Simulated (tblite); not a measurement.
Geometry relaxation, with input and output: C$_{6}$H$_{6}$AlBF$_{2}$ (part 1 of 4)

System: C$_{6}$H$_{6}$AlBF$_{2}$, SMILES CC#[C][AlH][C]#CCB(F)F.
Method: GFN2-xTB geometry optimisation, gas phase (tblite 0.8.0).

It belongs to a series of runs on one base structure; here: H on C replaced by BF2.

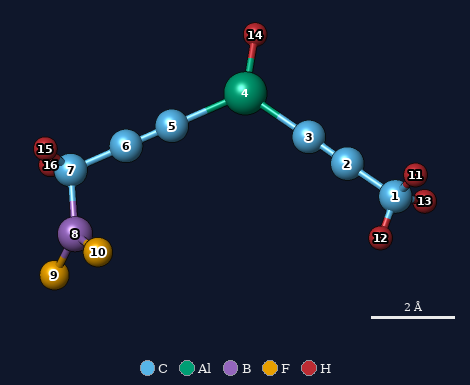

*The input geometry (ball-and-stick view, seen at a tilt; atoms are numbered from 1 in the order of the input). Sticks mark near contacts.*

Bond lengths as drawn: Al–C 1.94 to 1.96 Å, Al–H 1.59 Å, B–C 1.59 Å, B–F 1.44 to 1.45 Å, C–C 1.19 to 1.48 Å and C–H 1.09 to 1.12 Å.

The input:
```
{"job": {"kind": "relax", "xc": "GFN2-xTB", "basis": "xTB"}, "charge": 0, "multiplicity": 1}
C      4.111700    -1.479300     0.711200
C      3.134500    -0.447900     0.299100
C      2.354300     0.387400    -0.020100
Al     1.064200     1.754000    -0.566200
C     -0.832100     1.339000    -0.530500
C     -2.013900     1.083700    -0.527000
C     -3.439000     0.777300    -0.511300
B     -3.645600    -0.772800    -0.237900
F     -4.329900    -1.595700    -1.218900
F     -3.196000    -1.372600     0.996700
H      4.689300    -1.111300     1.576000
H      3.558000    -2.404600     1.000600
H      4.781200    -1.693900    -0.124100
H      1.581700     3.129200    -1.171300
H     -3.937400     1.365300     0.298900
H     -3.888400     1.051200    -1.473200
```

The first line tells a small driver script what to run in tblite; the rest is the geometry in Å.

Run as:
```bash
OMP_NUM_THREADS=1 python <driver script> task.json out
```

The program's output:
```
step      E/eV     max force
  0    -751.34096    4.133
  1    -751.52730    7.304
  2    -751.95482    1.883
  3    -752.01255    1.232
  4    -752.03838    1.483
  5    -752.06057    0.496
  6    -752.06684    0.194
  7    -752.07204    0.145
  8    -752.07465    0.176
  9    -752.07674    0.150
 10    -752.07817    0.096
 11    -752.07931    0.102
 12    -752.08004    0.072
 13    -752.08051    0.057
 14    -752.08084    0.056
 15    -752.08119    0.064
 16    -752.08154    0.056
 17    -752.08187    0.070
 18    -752.08213    0.056
 19    -752.08230    0.035
 20    -752.08244    0.032
 21    -752.08259    0.051
 22    -752.08277    0.058
 23    -752.08294    0.043
 24    -752.08304    0.021
 25    -752.08308    0.022
 26    -752.08313    0.023
 27    -752.08322    0.031
 28    -752.08334    0.033
 29    -752.08348    0.031
 30    -752.08359    0.034
 31    -752.08369    0.039
 32    -752.08380    0.042
 33    -752.08394    0.042
 34    -752.08409    0.040
 35    -752.08420    0.033
 36    -752.08426    0.022
 37    -752.08431    0.020
 38    -752.08439    0.027
 39    -752.08450    0.043
 40    -752.08465    0.052
 41    -752.08480    0.041
 42    -752.08490    0.018
 43    -752.08496    0.023
 44    -752.08503    0.027
 45    -752.08511    0.029
 46    -752.08520    0.023
 47    -752.08528    0.020
 48    -752.08534    0.021
 49    -752.08543    0.028
 50    -752.08554    0.031
 51    -752.08565    0.026
 52    -752.08575    0.023
 53    -752.08587    0.031
 54    -752.08607    0.057
 55    -752.08644    0.082
 56    -752.08689    0.083
 57    -752.08721    0.051
 58    -752.08735    0.045
 59    -752.08736    0.061
 60    -752.08751    0.031
 61    -752.08757    0.017
 62    -752.08765    0.022
 63    -752.08769    0.015
 64    -752.08773    0.016
 65    -752.08780    0.017
 66    -752.08793    0.023
 67    -752.08812    0.027
 68    -752.08829    0.040
 69    -752.08841    0.040
 70    -752.08855    0.054
 71    -752.08874    0.034
 72    -752.08899    0.027
 73    -752.08915    0.044
 74    -752.08941    0.057
 75    -752.08970    0.061
 76    -752.09013    0.056
 77    -752.09065    0.040
 78    -752.09106    0.097
 79    -752.09105    0.124
 80    -752.09158    0.034
 81    -752.09172    0.056
 82    -752.09188    0.062
 83    -752.09202    0.054
 84    -752.09220    0.045
 85    -752.09240    0.036
 86    -752.09258    0.028
 87    -752.09273    0.025
 88    -752.09278    0.068
 89    -752.09293    0.022
 90    -752.09297    0.009
```

Trajectory as extended XYZ (Å, eV, eV/Å), 50 of the 91 frames kept, from step=0 to step=90:
```
16
Properties=species:S:1:pos:R:3:forces:R:3 step=0 energy=-751.34096
C     4.1117   -1.4793    0.7112   -0.8420   0.2140   0.1160
C     3.1345   -0.4479    0.2991    2.7440  -2.8600   1.1720
C     2.3543    0.3874   -0.0201   -2.1880   2.5400  -0.8880
Al    1.0642    1.7540   -0.5662    0.4540  -0.1480  -0.2710
C    -0.8321    1.3390   -0.5305    0.4960   0.3030  -0.0030
C    -2.0139    1.0837   -0.5270   -0.7080  -0.0070   0.0840
C    -3.4390    0.7773   -0.5113   -0.4130  -0.2810   0.3390
B    -3.6456   -0.7728   -0.2379   -0.4970  -2.4530   0.5300
F    -4.3299   -1.5957   -1.2189    1.7910   1.6930   2.7120
F    -3.1960   -1.3726    0.9967   -1.2840   1.1250  -3.2780
H     4.6893   -1.1113    1.5760   -0.2250  -0.1940  -0.3760
H     3.5580   -2.4046    1.0006    0.4640   0.6450  -0.2040
H     4.7812   -1.6939   -0.1241   -0.0580  -0.0230   0.1590
H     1.5817    3.1292   -1.1713   -0.2060  -0.3460   0.2650
H    -3.9374    1.3653    0.2989    0.3930  -0.2760  -0.5200
H    -3.8884    1.0512   -1.4732    0.0800   0.0670   0.1620
16
Properties=species:S:1:pos:R:3:forces:R:3 step=2 energy=-751.95482
C     4.0990   -1.4819    0.7168    0.1580   0.2490  -0.2480
C     3.1526   -0.4652    0.3080   -0.9610   1.0400  -0.3320
C     2.3449    0.4039   -0.0237    1.0770  -0.9320   0.4160
Al    1.0743    1.7529   -0.5762   -0.0490  -0.1350  -0.2050
C    -0.8320    1.3456   -0.5307   -0.0170   0.1780  -0.0230
C    -2.0203    1.0866   -0.5244   -0.3010  -0.0220   0.0770
C    -3.4510    0.7649   -0.5024    0.2460  -0.6100  -0.0950
B    -3.6594   -0.8343   -0.2246    0.0890   1.8360  -0.4080
F    -4.2775   -1.5491   -1.1384    0.1390  -0.4800   0.4180
F    -3.2340   -1.3430    0.9013   -0.1760  -0.6070  -0.1180
H     4.6832   -1.1175    1.5655   -0.0430  -0.0870  -0.0510
H     3.5710   -2.3880    0.9954   -0.0140  -0.1240   0.0490
H     4.7792   -1.6950   -0.1183   -0.1120  -0.0270   0.2020
H     1.5751    3.1186   -1.1631   -0.1150  -0.1860   0.1680
H    -3.9266    1.3576    0.2846    0.0440  -0.0420  -0.0280
H    -3.8862    1.0528   -1.4679    0.0350  -0.0510   0.1780
16
Properties=species:S:1:pos:R:3:forces:R:3 step=4 energy=-752.03838
C     4.0990   -1.4735    0.7101   -0.1370  -0.0250   0.0670
C     3.1464   -0.4577    0.3075    0.5070  -0.5040   0.2220
C     2.3574    0.3992   -0.0197   -0.4310   0.6480  -0.2140
Al    1.0750    1.7463   -0.5833   -0.0760  -0.2390  -0.0790
C    -0.8430    1.3501   -0.5315    1.3070   0.4530  -0.0460
C    -2.0179    1.0887   -0.5216   -1.4450  -0.3310   0.0560
C    -3.4466    0.7495   -0.5045    0.1960   0.4430  -0.0340
B    -3.6577   -0.7879   -0.2334    0.0220   0.0060   0.0890
F    -4.2671   -1.5591   -1.1157    0.1450  -0.1180   0.3210
F    -3.2449   -1.3580    0.8846   -0.2050  -0.1210  -0.3610
H     4.6811   -1.1206    1.5628   -0.0170  -0.0120  -0.0210
H     3.5723   -2.3888    0.9959    0.0570   0.0990  -0.0360
H     4.7760   -1.6959   -0.1124    0.0310  -0.0200  -0.0400
H     1.5707    3.1112   -1.1566   -0.0910  -0.1370   0.1190
H    -3.9235    1.3545    0.2814    0.1080  -0.1100  -0.0950
H    -3.8848    1.0510   -1.4616    0.0280  -0.0320   0.0510
16
Properties=species:S:1:pos:R:3:forces:R:3 step=6 energy=-752.06684
C     4.0968   -1.4735    0.7108    0.0190  -0.0100   0.0060
C     3.1487   -0.4586    0.3094   -0.0770   0.1200  -0.0300
C     2.3582    0.4067   -0.0208    0.1420  -0.0020   0.0170
Al    1.0736    1.7382   -0.5883   -0.0630  -0.1240  -0.0580
C    -0.8388    1.3583   -0.5329   -0.0680   0.1110  -0.0360
C    -2.0249    1.0876   -0.5196    0.1650   0.0730   0.0060
C    -3.4437    0.7573   -0.5060    0.0340   0.1890  -0.0300
B    -3.6572   -0.7767   -0.2334   -0.0120  -0.0900  -0.0010
F    -4.2594   -1.5649   -1.0992   -0.0010  -0.1170   0.0390
F    -3.2541   -1.3657    0.8689   -0.0270  -0.1200   0.0200
H     4.6802   -1.1219    1.5615    0.0110   0.0050   0.0240
H     3.5744   -2.3863    0.9951   -0.0220  -0.0170   0.0020
H     4.7760   -1.6969   -0.1117    0.0070  -0.0090  -0.0210
H     1.5664    3.1046   -1.1509   -0.0760  -0.1130   0.0880
H    -3.9198    1.3508    0.2781   -0.0070   0.0580   0.0640
H    -3.8841    1.0499   -1.4590   -0.0270   0.0460  -0.0910
16
Properties=species:S:1:pos:R:3:forces:R:3 step=7 energy=-752.07204
C     4.0966   -1.4738    0.7112    0.0190   0.0370  -0.0290
C     3.1482   -0.4566    0.3094    0.0730  -0.0470   0.0290
C     2.3614    0.4098   -0.0211    0.0440   0.0780  -0.0250
Al    1.0712    1.7324   -0.5910   -0.0140  -0.0700  -0.0380
C    -0.8390    1.3636   -0.5343    0.0760   0.1180  -0.0380
C    -2.0223    1.0893   -0.5189   -0.0430   0.0630  -0.0110
C    -3.4418    0.7661   -0.5073    0.0040  -0.1030  -0.0060
B    -3.6572   -0.7761   -0.2335    0.0010  -0.0630  -0.0020
F    -4.2586   -1.5707   -1.0957    0.0140  -0.0370   0.0350
F    -3.2564   -1.3717    0.8676   -0.0230  -0.0430  -0.0070
H     4.6803   -1.1220    1.5621    0.0030  -0.0010   0.0110
H     3.5742   -2.3863    0.9949   -0.0280  -0.0180   0.0030
H     4.7764   -1.6974   -0.1125   -0.0190   0.0030   0.0100
H     1.5632    3.0997   -1.1470   -0.0700  -0.1020   0.0700
H    -3.9192    1.3516    0.2793   -0.0240   0.1080   0.0780
H    -3.8847    1.0509   -1.4612   -0.0130   0.0770  -0.0810
16
Properties=species:S:1:pos:R:3:forces:R:3 step=9 energy=-752.07674
C     4.0971   -1.4731    0.7110    0.0100   0.0020   0.0030
C     3.1501   -0.4550    0.3103    0.0720  -0.0440   0.0170
C     2.3689    0.4157   -0.0222    0.0480   0.0220  -0.0230
Al    1.0688    1.7224   -0.5961    0.0470  -0.0100   0.0110
C    -0.8385    1.3754   -0.5380   -0.0260   0.0580  -0.0370
C    -2.0204    1.0949   -0.5189   -0.0990   0.0460  -0.0300
C    -3.4407    0.7708   -0.5087   -0.0540  -0.1370   0.0270
B    -3.6570   -0.7772   -0.2336    0.0060  -0.0310   0.0000
F    -4.2568   -1.5794   -1.0896   -0.0020   0.0180  -0.0260
F    -3.2604   -1.3807    0.8651    0.0090   0.0280   0.0220
H     4.6806   -1.1223    1.5630    0.0030  -0.0090  -0.0010
H     3.5730   -2.3862    0.9946   -0.0110   0.0150  -0.0050
H     4.7760   -1.6979   -0.1129   -0.0140   0.0060   0.0110
H     1.5558    3.0889   -1.1389   -0.0420  -0.0450   0.0240
H    -3.9187    1.3569    0.2829    0.0190   0.0350  -0.0290
H    -3.8853    1.0557   -1.4661    0.0340   0.0470   0.0360
16
Properties=species:S:1:pos:R:3:forces:R:3 step=11 energy=-752.07931
C     4.0983   -1.4733    0.7116    0.0150  -0.0290   0.0240
C     3.1543   -0.4551    0.3111    0.0160   0.0180  -0.0090
C     2.3777    0.4191   -0.0240    0.0540  -0.0190  -0.0150
Al    1.0697    1.7159   -0.5979   -0.0130  -0.0130   0.0400
C    -0.8418    1.3856   -0.5426   -0.0950   0.0150  -0.0330
C    -2.0237    1.1012   -0.5208   -0.0300   0.0010  -0.0180
C    -3.4435    0.7669   -0.5079   -0.0090   0.0280   0.0110
B    -3.6566   -0.7811   -0.2334   -0.0060   0.0110   0.0040
F    -4.2564   -1.5833   -1.0888   -0.0060   0.0080  -0.0410
F    -3.2617   -1.3839    0.8661    0.0170   0.0280   0.0270
H     4.6811   -1.1231    1.5637    0.0160  -0.0140   0.0090
H     3.5715   -2.3853    0.9942   -0.0030   0.0100  -0.0010
H     4.7752   -1.6979   -0.1127    0.0140  -0.0080  -0.0030
H     1.5490    3.0802   -1.1329   -0.0070   0.0180  -0.0110
H    -3.9172    1.3617    0.2829    0.0190  -0.0420  -0.0610
H    -3.8835    1.0612   -1.4664    0.0180  -0.0130   0.0770
16
Properties=species:S:1:pos:R:3:forces:R:3 step=13 energy=-752.08051
C     4.0999   -1.4746    0.7128    0.0180  -0.0110   0.0060
C     3.1582   -0.4552    0.3113    0.0120   0.0180  -0.0050
C     2.3840    0.4201   -0.0260    0.0200  -0.0010  -0.0180
Al    1.0692    1.7128   -0.5960   -0.0500  -0.0070   0.0260
C    -0.8471    1.3911   -0.5468   -0.0180   0.0150  -0.0260
C    -2.0279    1.1039   -0.5229    0.0170  -0.0210  -0.0010
C    -3.4452    0.7647   -0.5069    0.0130   0.0350  -0.0050
B    -3.6570   -0.7831   -0.2331   -0.0120   0.0200   0.0020
F    -4.2564   -1.5836   -1.0910    0.0130   0.0080  -0.0030
F    -3.2610   -1.3828    0.8682    0.0010   0.0170  -0.0050
H     4.6825   -1.1243    1.5647    0.0230  -0.0200   0.0150
H     3.5704   -2.3847    0.9941   -0.0030  -0.0080   0.0070
H     4.7756   -1.6984   -0.1126    0.0240  -0.0190   0.0030
H     1.5457    3.0776   -1.1311   -0.0010   0.0200  -0.0080
H    -3.9162    1.3622    0.2802   -0.0240  -0.0240   0.0100
H    -3.8822    1.0632   -1.4628   -0.0340  -0.0220   0.0030
16
Properties=species:S:1:pos:R:3:forces:R:3 step=15 energy=-752.08119
C     4.1021   -1.4759    0.7138    0.0090   0.0110  -0.0080
C     3.1617   -0.4544    0.3112    0.0230   0.0000   0.0040
C     2.3886    0.4208   -0.0286   -0.0090   0.0110  -0.0140
Al    1.0658    1.7107   -0.5933    0.0060   0.0170  -0.0040
C    -0.8508    1.3954   -0.5509    0.0350   0.0140  -0.0130
C    -2.0299    1.1038   -0.5242    0.0040  -0.0130   0.0020
C    -3.4456    0.7653   -0.5066   -0.0190  -0.0160  -0.0050
B    -3.6579   -0.7824   -0.2329   -0.0010   0.0100  -0.0030
F    -4.2554   -1.5831   -1.0923    0.0170   0.0110   0.0120
F    -3.2608   -1.3809    0.8687   -0.0080   0.0120  -0.0130
H     4.6849   -1.1265    1.5663    0.0170  -0.0240   0.0060
H     3.5697   -2.3847    0.9945    0.0050  -0.0030   0.0040
H     4.7775   -1.7001   -0.1122    0.0170  -0.0210   0.0170
H     1.5437    3.0775   -1.1306   -0.0120  -0.0070   0.0100
H    -3.9173    1.3607    0.2796   -0.0350   0.0070   0.0480
H    -3.8839    1.0627   -1.4606   -0.0480  -0.0080  -0.0420
16
Properties=species:S:1:pos:R:3:forces:R:3 step=17 energy=-752.08187
C     4.1050   -1.4768    0.7147   -0.0010   0.0120  -0.0050
C     3.1667   -0.4527    0.3111    0.0170   0.0000   0.0010
C     2.3938    0.4221   -0.0322   -0.0120  -0.0040   0.0020
Al    1.0628    1.7092   -0.5908    0.0620   0.0190  -0.0270
C    -0.8537    1.4013   -0.5566    0.0100  -0.0110   0.0040
C    -2.0312    1.1031   -0.5254   -0.0200   0.0120  -0.0040
C    -3.4476    0.7664   -0.5067   -0.0390  -0.0090  -0.0020
B    -3.6589   -0.7805   -0.2329    0.0100  -0.0010  -0.0040
F    -4.2531   -1.5825   -1.0927    0.0040  -0.0010  -0.0020
F    -3.2612   -1.3785    0.8685   -0.0040   0.0040   0.0050
H     4.6888   -1.1309    1.5684    0.0050  -0.0180  -0.0070
H     3.5695   -2.3847    0.9951    0.0120   0.0140  -0.0040
H     4.7811   -1.7036   -0.1105    0.0080  -0.0150   0.0210
H     1.5402    3.0763   -1.1289   -0.0130  -0.0100   0.0180
H    -3.9207    1.3592    0.2818   -0.0110   0.0070   0.0200
H    -3.8892    1.0614   -1.4608   -0.0270   0.0010  -0.0180
16
Properties=species:S:1:pos:R:3:forces:R:3 step=18 energy=-752.08213
C     4.1062   -1.4770    0.7149   -0.0010   0.0060   0.0000
C     3.1690   -0.4518    0.3110    0.0110   0.0050  -0.0030
C     2.3957    0.4224   -0.0336   -0.0050  -0.0120   0.0090
Al    1.0631    1.7092   -0.5905    0.0490   0.0040  -0.0270
C    -0.8547    1.4034   -0.5588   -0.0090  -0.0240   0.0090
C    -2.0319    1.1031   -0.5260   -0.0220   0.0230  -0.0080
C    -3.4493    0.7668   -0.5068   -0.0270   0.0090  -0.0010
B    -3.6591   -0.7798   -0.2330    0.0090  -0.0030  -0.0040
F    -4.2520   -1.5822   -1.0930   -0.0010  -0.0080  -0.0090
F    -3.2615   -1.3774    0.8685   -0.0020   0.0010   0.0120
H     4.6905   -1.1331    1.5691    0.0020  -0.0110  -0.0070
H     3.5697   -2.3843    0.9953    0.0090   0.0160  -0.0060
H     4.7828   -1.7055   -0.1093    0.0060  -0.0110   0.0150
H     1.5386    3.0757   -1.1277   -0.0060   0.0030   0.0150
H    -3.9225    1.3588    0.2834    0.0010   0.0000  -0.0030
H    -3.8922    1.0609   -1.4614   -0.0150   0.0020   0.0050
16
Properties=species:S:1:pos:R:3:forces:R:3 step=20 energy=-752.08244
C     4.1076   -1.4768    0.7151    0.0080  -0.0050   0.0040
C     3.1720   -0.4506    0.3107    0.0070   0.0050  -0.0050
C     2.3972    0.4219   -0.0346    0.0020  -0.0110   0.0090
Al    1.0653    1.7093   -0.5915   -0.0170  -0.0220  -0.0150
C    -0.8559    1.4038   -0.5605   -0.0080  -0.0290   0.0100
C    -2.0338    1.1043   -0.5271   -0.0110   0.0280  -0.0120
C    -3.4522    0.7674   -0.5070    0.0070   0.0160  -0.0010
B    -3.6590   -0.7795   -0.2332    0.0010  -0.0020  -0.0020
F    -4.2509   -1.5822   -1.0938    0.0040  -0.0110  -0.0030
F    -3.2617   -1.3759    0.8691   -0.0030  -0.0010   0.0050
H     4.6925   -1.1359    1.5696    0.0040   0.0040   0.0030
H     3.5702   -2.3833    0.9952   -0.0050   0.0050  -0.0030
H     4.7849   -1.7080   -0.1073    0.0080  -0.0050   0.0000
H     1.5369    3.0757   -1.1260    0.0070   0.0230   0.0060
H    -3.9244    1.3583    0.2849    0.0030  -0.0010  -0.0160
H    -3.8963    1.0604   -1.4618   -0.0090   0.0060   0.0210
16
Properties=species:S:1:pos:R:3:forces:R:3 step=22 energy=-752.08277
C     4.1098   -1.4769    0.7156    0.0140  -0.0050   0.0010
C     3.1762   -0.4494    0.3100    0.0080  -0.0040  -0.0040
C     2.3985    0.4206   -0.0349   -0.0020   0.0020  -0.0030
Al    1.0664    1.7078   -0.5940   -0.0540  -0.0210   0.0020
C    -0.8574    1.4015   -0.5613    0.0180  -0.0200   0.0010
C    -2.0369    1.1080   -0.5293    0.0050   0.0120  -0.0090
C    -3.4549    0.7688   -0.5072    0.0210  -0.0060  -0.0010
B    -3.6586   -0.7792   -0.2337   -0.0040   0.0020   0.0000
F    -4.2492   -1.5828   -1.0949    0.0150  -0.0020   0.0100
F    -3.2624   -1.3743    0.8701   -0.0070   0.0020  -0.0100
H     4.6950   -1.1385    1.5704    0.0060   0.0150   0.0130
H     3.5703   -2.3817    0.9949   -0.0160  -0.0090   0.0030
H     4.7879   -1.7112   -0.1051    0.0090   0.0010  -0.0110
H     1.5356    3.0777   -1.1236    0.0070   0.0120   0.0040
H    -3.9264    1.3580    0.2854   -0.0070   0.0100   0.0000
H    -3.9015    1.0605   -1.4606   -0.0120   0.0130   0.0050
16
Properties=species:S:1:pos:R:3:forces:R:3 step=24 energy=-752.08304
C     4.1127   -1.4773    0.7161    0.0040   0.0010  -0.0010
C     3.1807   -0.4482    0.3091    0.0020  -0.0060  -0.0040
C     2.4003    0.4197   -0.0356   -0.0040   0.0010  -0.0100
Al    1.0646    1.7049   -0.5960   -0.0130   0.0010   0.0140
C    -0.8584    1.3988   -0.5625    0.0140  -0.0140  -0.0070
C    -2.0396    1.1121   -0.5320    0.0040  -0.0100  -0.0050
C    -3.4565    0.7702   -0.5075    0.0000  -0.0070   0.0000
B    -3.6585   -0.7785   -0.2341    0.0000   0.0050   0.0010
F    -4.2466   -1.5839   -1.0951    0.0130   0.0030   0.0050
F    -3.2634   -1.3728    0.8704   -0.0030   0.0040  -0.0040
H     4.6977   -1.1403    1.5719    0.0000   0.0130   0.0050
H     3.5695   -2.3805    0.9948   -0.0070  -0.0030   0.0030
H     4.7913   -1.7142   -0.1036    0.0030   0.0060  -0.0060
H     1.5343    3.0794   -1.1207   -0.0030  -0.0160   0.0080
H    -3.9285    1.3581    0.2857   -0.0040   0.0100   0.0070
H    -3.9072    1.0614   -1.4590   -0.0060   0.0130  -0.0040
16
Properties=species:S:1:pos:R:3:forces:R:3 step=26 energy=-752.08313
C     4.1136   -1.4775    0.7163   -0.0050   0.0040  -0.0010
C     3.1817   -0.4481    0.3086   -0.0040   0.0000  -0.0050
C     2.4007    0.4194   -0.0363    0.0010  -0.0070  -0.0050
Al    1.0632    1.7039   -0.5957    0.0200   0.0010   0.0120
C    -0.8582    1.3972   -0.5633   -0.0080  -0.0150  -0.0060
C    -2.0399    1.1126   -0.5330   -0.0030  -0.0140  -0.0020
C    -3.4568    0.7706   -0.5076   -0.0120   0.0110   0.0000
B    -3.6584   -0.7780   -0.2341    0.0030   0.0040   0.0010
F    -4.2451   -1.5843   -1.0949    0.0060   0.0000  -0.0070
F    -3.2639   -1.3724    0.8703    0.0020   0.0050   0.0070
H     4.6983   -1.1398    1.5726   -0.0060   0.0050  -0.0060
H     3.5689   -2.3803    0.9950    0.0060   0.0090   0.0000
H     4.7923   -1.7145   -0.1037   -0.0020   0.0050   0.0040
H     1.5337    3.0787   -1.1194   -0.0060  -0.0170   0.0090
H    -3.9291    1.3587    0.2860    0.0060   0.0020  -0.0010
H    -3.9088    1.0626   -1.4587    0.0010   0.0080   0.0020
```

The GFN2-xTB geometry optimisation behind this (16 atoms in its input) needed 1.2 s of wall time on one thread of Arm Neoverse N1, with a peak memory of 0.18 GiB. The host was shared with other jobs, which can slow a run.
